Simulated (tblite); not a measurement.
## Run report: Si4H9, frequency calculation

The run: frequency calculation of Si4H9, multiplicity 2, SMILES [SiH3][SiH][SiH2][SiH3]. Method and program: GFN2-xTB harmonic vibrations, gas phase (tblite 0.8.0).

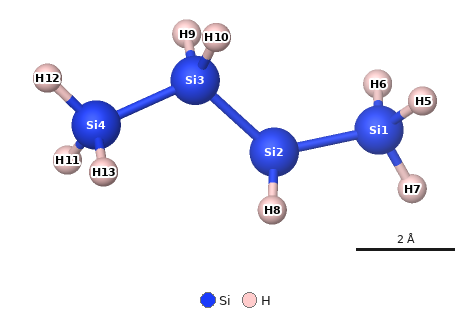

The input geometry (ball-and-stick view, seen at a tilt; atoms are numbered from 1 in the order of the input).

### Input file
```
{"job": {"kind": "ir", "xc": "GFN2-xTB", "basis": "xTB"}, "charge": 0, "multiplicity": 2}
Si     3.088341    -0.278572     0.192483
Si     0.813118    -0.583841     0.188412
Si    -0.831310     0.972707    -0.229104
Si    -3.012059     0.214827    -0.095507
H      3.655623     0.647449     1.186199
H      3.497637     0.251259    -1.114565
H      3.797254    -1.548406     0.390901
H      0.399862    -1.423297     1.337418
H     -0.563897     1.507719    -1.579039
H     -0.711003     2.185234     0.611732
H     -3.261268    -0.858381    -1.060333
H     -4.032688     1.236928    -0.339303
H     -3.294827    -0.337680     1.231674
```

The first line tells a small driver script what to run in tblite; the rest is the geometry in Å.

Command:
```bash
OMP_NUM_THREADS=1 python <driver script> task.json out
```

### What the program printed
```
mode    cm-1     km/mol
  1      20.5      0.13
  2      26.7      0.02
  3      50.9      0.17
  4      58.8      1.09
  5     110.2      0.18
  6     276.7      8.59
  7     329.7     26.21
  8     370.5      0.02
  9     394.4     83.96
 10     424.1     65.83
 11     437.0      1.72
 12     459.6      6.88
 13     469.9      1.13
 14     539.9      1.37
 15     543.2     15.62
 16     570.7   1190.84
 17     654.5     82.79
 18     776.2   1117.89
 19     791.3    136.56
 20     809.1    155.10
 21     816.6    120.26
 22     829.5    123.55
 23     843.4     77.28
 24     857.8    239.98
 25    2054.3    232.31
 26    2067.6    277.02
 27    2115.4    272.19
 28    2157.2    356.78
 29    2199.0    363.79
 30    2204.0    220.18
 31    2231.7    464.42
 32    2235.7    399.56
 33    2240.0    158.32
ZPE 185.218  H(298)-E 215.927  G(298)-E 90.650 kJ/mol  S 420.18 J/(mol K)
```

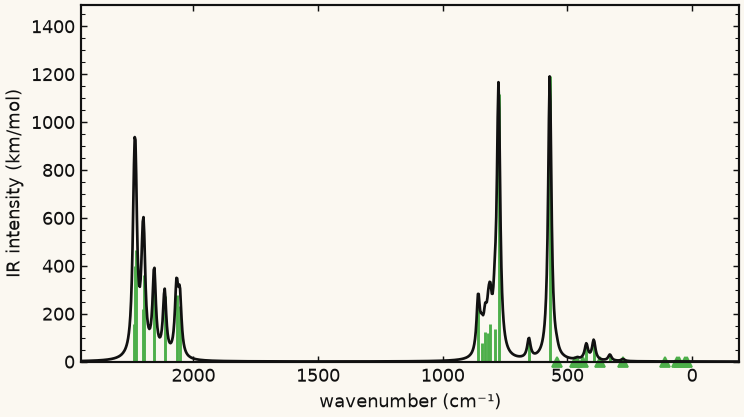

Harmonic infrared spectrum, unscaled: sticks (degenerate modes added up, dark ones marked on the axis) with a Lorentzian envelope of 16 cm⁻¹ full width, scaled to the tallest stick. 33 modes from 20 to 2240 cm⁻¹, none imaginary. The strongest line is at 571 cm⁻¹ (1191 km/mol).

### Summary

```tsv
quantity	value
outcome	converged
total energy	−310.7605 eV
zero-point energy	44.2680 kcal/mol
hardware	1 CPU thread, shared host
wall time	0.89 s
peak memory	0.51 GiB
```

Hardware used: one thread of Arm Neoverse N1. The machine was shared with other jobs.
